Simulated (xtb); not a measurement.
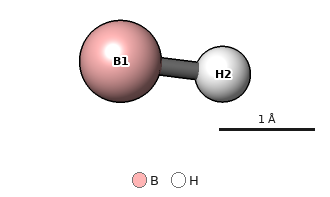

*The starting structure (ball-and-stick view, seen at a tilt; atoms are numbered from 1 in the order of the input).*

Bond lengths as drawn: B–H 1.12 Å.

**Geometry relaxation, with input and output: BH (part 1 of 2)**

The run: geometry relaxation of BH (borane(1)), SMILES [BH]. Method and program: GFN2-xTB (xtb 6.7.1 later snapshot).

## Input (mol.xyz)
```
2
start
B      0.013750    -0.069200     0.049660
H     -0.023950    -0.004260     1.162230
```

## File .CHRG
```
0
```

## File .UHF
```
0
```

## File xtb.inp
```
$opt
   hessian=lindh
$end
```

Command:
```bash
xtb mol.xyz -o normal -I xtb.inp -P 1 | tee mol.out
```

## The program's output
```
* xtb version 6.7.1
   ID    Z sym.   atoms
    1    5 B      1
    2    1 H      2

           -------------------------------------------------
          |                Calculation Setup                |
           -------------------------------------------------

          program call               : xtb mol.xyz -o normal -I xtb.inp -P 1
          coordinate file            : mol.xyz
          omp threads                :                     1

           -------------------------------------------------
          |                 G F N 2 - x T B                 |
           -------------------------------------------------

      * Hamiltonian:
        H0-scaling (s, p, d)           1.850000    2.230000    2.230000
        zeta-weighting                 0.500000
      * Dispersion:
        s8                             2.700000
        a1                             0.520000
        a2                             5.000000
        s9                             5.000000
      * Repulsion:
        kExp                           1.500000    1.000000
        rExp                           1.000000
      * Coulomb:
        alpha                          2.000000
        third order                    shell-resolved
        anisotropic                    true
        a3                             3.000000
        a5                             4.000000
        cn-shift                       1.200000
        cn-exp                         4.000000
        max-rad                        5.000000

          ...................................................
          :                      SETUP                      :
          :.................................................:
          :  # basis functions                   5          :
          :  # atomic orbitals                   5          :
          :  # shells                            3          :
          :  # electrons                         4          :
          :  max. iterations                   250          :
          :  Hamiltonian                  GFN2-xTB          :
          :  restarted?                      false          :
          :  GBSA solvation                  false          :
          :  PC potential                    false          :
          :  electronic temp.          300.0000000     K    :
          :  accuracy                    1.0000000          :
          :  -> integral cutoff          0.2500000E+02      :
          :  -> integral neglect         0.1000000E-07      :
          :  -> SCF convergence          0.1000000E-05 Eh   :
          :  -> wf. convergence          0.1000000E-03 e    :
          :  Broyden damping             0.4000000          :
          :  net charge                          0          :
          :  unpaired electrons                  0          :
          ...................................................

 iter      E             dE          RMSdq      gap      omega  full diag
   1     -1.5750977 -0.157510E+01  0.215E+01    1.11       0.0  T
   2     -1.5801179 -0.502020E-02  0.136E+01    1.15       1.0  T
   3     -1.5804646 -0.346640E-03  0.111E+00    1.49       1.0  T
   4     -1.5808857 -0.421102E-03  0.216E-01    1.46       1.0  T
   5     -1.5808861 -0.403047E-06  0.192E-02    1.47       3.7  T
   6     -1.5808861 -0.373621E-08  0.189E-03    1.47      37.5  T
   7     -1.5808861 -0.129203E-08  0.198E-04    1.47     357.4  T
   8     -1.5808861 -0.111489E-11  0.729E-05    1.47     969.4  T

   *** convergence criteria satisfied after 8 iterations ***

         #    Occupation            Energy/Eh            Energy/eV
      -------------------------------------------------------------
         1        2.0000           -0.4692429             -12.7687
         2        2.0000           -0.3338270              -9.0839 (HOMO)
         3                         -0.2798596              -7.6154 (LUMO)
         4                         -0.2798596              -7.6154
         5                          0.4706167              12.8061
      -------------------------------------------------------------
                  HL-Gap            0.0539673 Eh            1.4685 eV
             Fermi-level           -0.3071600 Eh           -8.3582 eV

 SCC (total)                   0 d,  0 h,  0 min,  0.001 sec
 SCC setup                      ...        0 min,  0.000 sec (  5.952%)
 Dispersion                     ...        0 min,  0.000 sec (  1.546%)
 classical contributions        ...        0 min,  0.000 sec (  0.498%)
 integral evaluation            ...        0 min,  0.000 sec (  5.242%)
 iterations                     ...        0 min,  0.001 sec ( 70.670%)
 molecular gradient             ...        0 min,  0.000 sec (  7.636%)
 printout                       ...        0 min,  0.000 sec (  7.055%)

         :::::::::::::::::::::::::::::::::::::::::::::::::::::
         ::                     SUMMARY                     ::
         :::::::::::::::::::::::::::::::::::::::::::::::::::::
         :: total energy              -1.562693575861 Eh    ::
         :: gradient norm              0.041096133399 Eh/a0 ::
         :: HOMO-LUMO gap              1.468526289795 eV    ::
         ::.................................................::
         :: SCC energy                -1.580886093330 Eh    ::
         :: -> isotropic ES            0.002192336049 Eh    ::
         :: -> anisotropic ES         -0.001161325094 Eh    ::
         :: -> anisotropic XC         -0.006898587297 Eh    ::
         :: -> dispersion             -0.000253860314 Eh    ::
         :: repulsion energy           0.018192517469 Eh    ::
         :: add. restraining           0.000000000000 Eh    ::
         :: total charge              -0.000000000001 e     ::
         :::::::::::::::::::::::::::::::::::::::::::::::::::::

      -----------------------------------------------------------
     |                   =====================                   |
     |                        A N C O P T                        |
     |                   =====================                   |
     |               Approximate Normal Coordinate               |
     |                Rational Function Optimizer                |
      -----------------------------------------------------------

          ...................................................
          :                      SETUP                      :
          :.................................................:
          :   optimization level            normal          :
          :   max. optcycles                   200          :
          :   ANC micro-cycles                  20          :
          :   degrees of freedom                 1          :
          :.................................................:
          :   RF solver                   davidson          :
          :   write xtbopt.log                true          :
          :   linear (good luck)              true          :
          :   energy convergence         0.5000000E-05 Eh   :
          :   grad. convergence          0.1000000E-02 Eh/α :
          :   maximum RF displ.          1.0000000          :
          :   Hlow (freq-cutoff)         0.1000000E-01      :
          :   Hmax (freq-cutoff)         5.0000000          :
          :   S6 in model hess.         20.0000000          :
          ...................................................

generating ANC from exact Hessian ...
Using Lindh-Hessian (2007)
 Shifting diagonal of input Hessian by    0.0000000000000000
 Lowest  eigenvalues of input Hessian
    0.000000    0.000000    0.000000    0.000000    0.000000    0.790440
 Highest eigenvalues
    0.000000    0.000000    0.000000    0.000000    0.000000    0.790440

........................................................................
.............................. CYCLE    1 ..............................
........................................................................

 iter      E             dE          RMSdq      gap      omega  full diag
   1     -1.5808861 -0.158089E+01  0.526E-08    1.47       0.0  T
   2     -1.5808861  0.000000E+00  0.301E-08    1.47  100000.0  T
   3     -1.5808861  0.222045E-15  0.680E-09    1.47  100000.0  T
     SCC iter.                  ...        0 min,  0.000 sec
     gradient                   ...        0 min,  0.000 sec
 * total energy  :    -1.5626936 Eh     change       -0.4709566E-12 Eh
   gradient norm :     0.0410961 Eh/α   predicted     0.0000000E+00 (-100.00%)
   displ. norm   :     0.0518516 α      lambda       -0.2130895E-02
   maximum displ.:     0.0518516 α      in ANC's #1, #1, #1, ...

........................................................................
.............................. CYCLE    2 ..............................
........................................................................

 iter      E             dE          RMSdq      gap      omega  full diag
   1     -1.5772015 -0.157720E+01  0.270E-01    1.48       0.0  T
   2     -1.5772031 -0.162421E-05  0.170E-01    1.48       1.0  T
   3     -1.5772032 -0.871200E-07  0.176E-02    1.47       4.0  T
   4     -1.5772033 -0.103442E-06  0.252E-04    1.47     280.9  T
   5     -1.5772033 -0.996248E-11  0.132E-04    1.47     536.4  T
     SCC iter.                  ...        0 min,  0.000 sec
     gradient                   ...        0 min,  0.000 sec
 * total energy  :    -1.5639276 Eh     change       -0.1233994E-02 Eh
   gradient norm :     0.0079749 Eh/α   predicted    -0.1068313E-02 ( -13.43%)
   displ. norm   :     0.0124829 α      lambda       -0.9955117E-04
   maximum displ.:     0.0124829 α      in ANC's #1, #1, #1, ...

........................................................................
.............................. CYCLE    3 ..............................
........................................................................

 iter      E             dE          RMSdq      gap      omega  full diag
   1     -1.5762839 -0.157628E+01  0.649E-02    1.47       0.0  T
   2     -1.5762839 -0.984683E-07  0.410E-02    1.47       1.7  T
   3     -1.5762840 -0.483264E-08  0.427E-03    1.47      16.5  T
   4     -1.5762840 -0.607803E-08  0.582E-05    1.47    1214.2  T
   5     -1.5762840 -0.120348E-12  0.291E-05    1.47    2433.6  T
     SCC iter.                  ...        0 min,  0.000 sec
     gradient                   ...        0 min,  0.000 sec
 * total energy  :    -1.5639846 Eh     change       -0.5705710E-04 Eh
   gradient norm :     0.0012390 Eh/α   predicted    -0.4978278E-04 ( -12.75%)
   displ. norm   :     0.0034441 α      lambda       -0.2844947E-05
   maximum displ.:     0.0034441 α      in ANC's #1, #1, #1, ...

........................................................................
.............................. CYCLE    4 ..............................
........................................................................
```

Run time: the xtb run behind this (2 atoms in its input) took 0.02 s on one thread of Arm Neoverse V1. The host was shared with other jobs.
